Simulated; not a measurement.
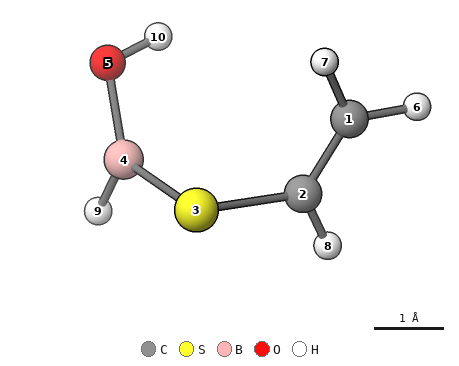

C₂H₅BOS, before the relaxation. A ball-and-stick model, seen at a tilt.

The run prepares the start of a later molecular dynamics calculation, from a guessed geometry.

These are results of an electronic-structure code, RKS PBE-D4/STO-3G, not measurements.

Input file:
```yaml
crystal:
  periodic: [false, false, false]
  atoms:
    - { symbol: C, position_ang: [-0.519, -0.3497, -1.5746] }
    - { symbol: C, position_ang: [-0.5251, -1.0092, -0.4547] }
    - { symbol: S, position_ang: [0.9952, -1.2322, 0.4071] }
    - { symbol: B, position_ang: [0.8126, 0.2807, 1.5151] }
    - { symbol: O, position_ang: [1.2176, 1.5769, 1.0802] }
    - { symbol: H, position_ang: [-1.5092, -0.1637, -2.1123] }
    - { symbol: H, position_ang: [0.3571, 0.1516, -1.9898] }
    - { symbol: H, position_ang: [-1.3872, -1.4429, -0.0673] }
    - { symbol: H, position_ang: [0.1771, 0.1653, 2.5909] }
    - { symbol: H, position_ang: [0.464, 1.9721, 0.6084] }
basis:
  gaussian: { orbitals: STO-3G }
hamiltonian:
  xc: pbe
  dispersion: d4
relax:
  f_tol: 0.02
  max_steps: 40
scf:
  lower_state_search: "off"
output:
  orbitals: {}
```

Run as
```bash
dft run input.yaml --threads 1 --pin off --max-ram 2048MiB --backend cpu --events-out ev --progress --plain --runs-dir out
```

> Predict the outcome.

The atom that moves furthest after the best rigid fit is H9 (1.40 Å). Largest moves by element: H 1.40 Å, O 0.79 Å, S 0.79 Å, C 0.35 Å, B 0.07 Å. Near-neighbour distances that change, for instance: B4–H9 1.255 → 1.177 Å, S3–B4 1.884 → 1.811 Å, O5–H10 0.973 → 1.045 Å, C2–H8 1.040 → 1.108 Å. Among the angles between lasting bonds that change: C1–C2–S3 118.8° → 125.9°, S3–B4–O5 121.5° → 126.1°, C1–C2–H8 122.4° → 118.8°. Among other motions, groups turn about B4–O5 by about 90°, S3–B4 by about 85°, C2–S3 by about 40°. After 17 geometry steps the energy has fallen by 253.6 kJ/mol. Largest force component: 3.5 eV/Å at the start, 0.01 eV/Å at the end.

Step by step:

```tsv
step	E − E(0), kJ/mol	largest force component, eV/Å
0	0.00	3.4797
1	-35.69	1.8134
2	-54.16	1.4185
3	-70.34	1.1986
4	-98.63	1.2721
5	-138.97	1.8137
6	-179.70	2.2154
7	-214.94	1.9195
8	-229.95	1.6750
9	-241.80	1.3306
10	-246.68	0.8503
11	-250.69	0.5194
12	-250.96	0.3102
13	-253.22	0.3001
14	-253.59	0.0560
15	-253.63	0.0431
16	-253.64	0.0272
17	-253.65	0.0105
```

Final geometry:

```xyz
10

C    -0.3625   -0.0877   -1.4029
C    -0.6364   -0.9659   -0.4046
S     0.4452   -1.3750    0.9557
B     0.8766    0.2995    1.4943
O     0.4497    1.4614    0.9246
H    -1.1092    0.1339   -2.1826
H     0.6384    0.3500   -1.5557
H    -1.6300   -1.4550   -0.3810
H     1.5559    0.3748    2.4527
H    -0.1448    1.2128    0.1025
```

The end point in the same view:

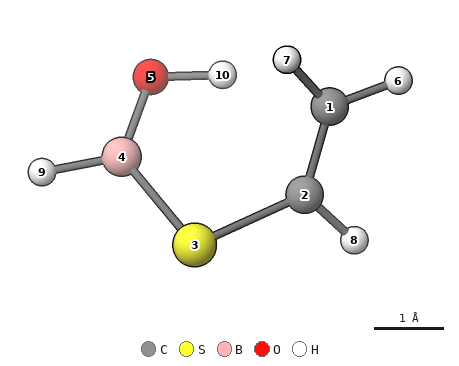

Limits of the set-up: STO-3G is a minimal basis, so the numbers are rough.

Timing: the PBE-D4/STO-3G relaxation behind this (10 atoms in its input) took 32 s on one thread of Arm Neoverse V2, with a peak memory of 0.14 GiB. The host was shared, and the program was a development build.
